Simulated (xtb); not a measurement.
# [MnNF4]2− ([MnNF4]2-): GFN1-xTB

Aim: the vertical singlet–triplet gap of [MnNF4]2− ([MnNF4]2-) at GFN1-xTB, from 2 runs. 

The results are computed with xtb 6.7.1.

## 1. The system as given

The species is [MnNF4]2− (6 atoms), meant as a singlet with charge -2. SMILES: `[N]#[Mn-2]([F])([F])([F])[F]`. The shape comes from GFN2-xTB, which is rough for such elements, and wasn't checked as a minimum.

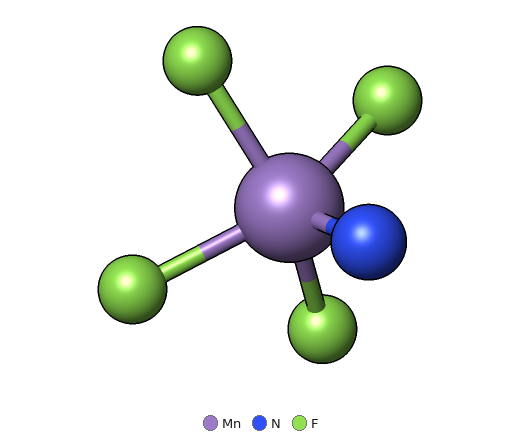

Viewed from a chosen angle; manganese light purple, nitrogen blue, fluorine green.

## 2. Energy and forces at GFN1-xTB

struc.tmol reads:

```
$coord
     -0.000283458919     -0.002173185043      0.231094607780  mn
      0.003779452249     -0.012698959557      3.138797298481  n
      3.362918816862      0.024963282106     -0.844461913312  f
     -0.025756967079      3.360764529079     -0.834011727842  f
     -3.366830549940     -0.012944623954     -0.831630672925  f
      0.026172706826     -3.357911042631     -0.859768694921  f
$end
```

Command:

```console
$ xtb struc.tmol --grad --gfn 1 --json --chrg -2 > struc.out 2> xtb.err
```

Standard output:

```text
* xtb version 6.7.1
[...]
          :  # basis functions                  30          :
[...]
          :  # electrons                        42          :
[...]
          :  Hamiltonian                  GFN1-xTB          :
[...]
          :  net charge                         -2          :
          :  unpaired electrons                  0          :
[...]
   *** convergence criteria satisfied after 46 iterations ***
[...]
         ::                     SUMMARY                     ::
         :::::::::::::::::::::::::::::::::::::::::::::::::::::
         :: total energy             -26.417464375017 Eh    ::
         :: gradient norm              0.118890827171 Eh/a0 ::
         :: HOMO-LUMO gap              1.773770666628 eV    ::
         ::.................................................::
         :: SCC energy               -26.484009196892 Eh    ::
         :: -> electrostatic           0.596860895946 Eh    ::
         :: repulsion energy           0.068032737088 Eh    ::
         :: dispersion energy         -0.001487915214 Eh    ::
         :: halogen bond corr.         0.000000000000 Eh    ::
         :: add. restraining           0.000000000000 Eh    ::
         :: total charge              -2.000000000000 e     ::
         :::::::::::::::::::::::::::::::::::::::::::::::::::::
[...]
        21        2.0000           -0.0151203              -0.4114 (HOMO)
        22                          0.0500645               1.3623 (LUMO)
[...]
     #   Z sym  total        # sym  WBO       # sym  WBO       # sym  WBO
 ---------------------------------------------------------------------------
     1  25 mn   5.740 --     2 n    2.881     4 f    0.716     6 f    0.715
                             3 f    0.714     5 f    0.714
     2   7 n    3.149 --     1 mn   2.881
     3   9 f    0.840 --     1 mn   0.714
     4   9 f    0.841 --     1 mn   0.716
     5   9 f    0.840 --     1 mn   0.714
     6   9 f    0.840 --     1 mn   0.715
 ---------------------------------------------------------------------------
[...]
          | TOTAL ENERGY              -26.417464375017 Eh   |
          | GRADIENT NORM               0.118890827171 Eh/α |
          | HOMO-LUMO GAP               1.773770666628 eV   |
           -------------------------------------------------
[...]
```

Standard error:

```text
normal termination of xtb
```

Run time: 0.029 s. Hardware: 1 thread of Intel Xeon 6975P-C (Granite Rapids), shared host.

## 3. The triplet at the same level

in.coord reads:

```
$coord angs
    -0.0001500    -0.0011500     0.1222900  Mn
     0.0020000    -0.0067200     1.6609800  N
     1.7795800     0.0132100    -0.4468700  F
    -0.0136300     1.7784400    -0.4413400  F
    -1.7816500    -0.0068500    -0.4400800  F
     0.0138500    -1.7769300    -0.4549700  F
$end
```

Command:

```console
$ xtb --grad --gfn 1 --chrg -2 -u 2 -- in.coord > in.out 2> xtb.err
```

Standard output:

```text
* xtb version 6.7.1
[...]
          :  # basis functions                  30          :
[...]
          :  # electrons                        42          :
[...]
          :  Hamiltonian                  GFN1-xTB          :
[...]
          :  net charge                         -2          :
          :  unpaired electrons                  2          :
[...]
   *** convergence criteria satisfied after 26 iterations ***
[...]
         ::                     SUMMARY                     ::
         :::::::::::::::::::::::::::::::::::::::::::::::::::::
         :: total energy             -26.353015676743 Eh    ::
         :: gradient norm              0.155496438206 Eh/a0 ::
         :: HOMO-LUMO gap              0.050273083586 eV    ::
         ::.................................................::
         :: SCC energy               -26.419560498620 Eh    ::
         :: -> electrostatic           0.596404108303 Eh    ::
         :: repulsion energy           0.068032737090 Eh    ::
         :: dispersion energy         -0.001487915214 Eh    ::
         :: halogen bond corr.         0.000000000000 Eh    ::
         :: add. restraining           0.000000000000 Eh    ::
         :: total charge              -1.999999999990 e     ::
         :::::::::::::::::::::::::::::::::::::::::::::::::::::
[...]
        22        0.6362            0.0475789               1.2947 (HOMO)
        23        0.2001            0.0494264               1.3450 (LUMO)
[...]
     #   Z sym  total        # sym  WBO       # sym  WBO       # sym  WBO
 ---------------------------------------------------------------------------
     1  25 Mn   5.415 --     2 N    2.643     4 F    0.694     6 F    0.694
                             5 F    0.693     3 F    0.692
     2   7 N    2.895 --     1 Mn   2.643
     3   9 F    0.817 --     1 Mn   0.692
     4   9 F    0.820 --     1 Mn   0.694
     5   9 F    0.817 --     1 Mn   0.693
     6   9 F    0.819 --     1 Mn   0.694
 ---------------------------------------------------------------------------
[...]
          | TOTAL ENERGY              -26.353015676743 Eh   |
          | GRADIENT NORM               0.155496438206 Eh/α |
          | HOMO-LUMO GAP               0.050273083586 eV   |
           -------------------------------------------------
[...]
```

Standard error:

```text
normal termination of xtb
```

Run time: 0.025 s. Hardware: 1 thread of Intel Xeon 6975P-C (Granite Rapids), shared host.

## 4. Outcome

Level: GFN1-xTB.

| quantity | value |
| --- | --- |
| singlet: total energy | -26.41746 Eh |
| singlet: HOMO energy | -0.41 eV |
| singlet: LUMO energy | 1.36 eV |
| singlet: HOMO–LUMO gap | 1.77 eV |
| singlet: dispersion energy | -3.91 kJ/mol |
| singlet: largest force on an atom | 4.554 eV/Å |
| triplet: total energy | -26.35302 Eh |
| triplet: HOMO energy (partly filled) | 1.29 eV |
| triplet: LUMO energy | 1.34 eV |
| triplet: dispersion energy | -3.91 kJ/mol |
| triplet: largest force on an atom | 5.837 eV/Å |
| vertical energy of the triplet above the singlet | 1.754 eV |

**Reading.** The method runs without spin polarisation, so open shells lack the exchange term that lowers high spin: such gaps come out too high and can have the wrong sign. The largest force (singlet) is 4.55 eV/Å: the shape isn't a stationary point for this species at this level. At this shape the triplet lies 1.75 eV (169 kJ/mol) above the singlet. The HOMO (triplet) lies at positive energy, 1.29 eV: the electron is unbound at this level or held by a compact basis; values depend on the basis.
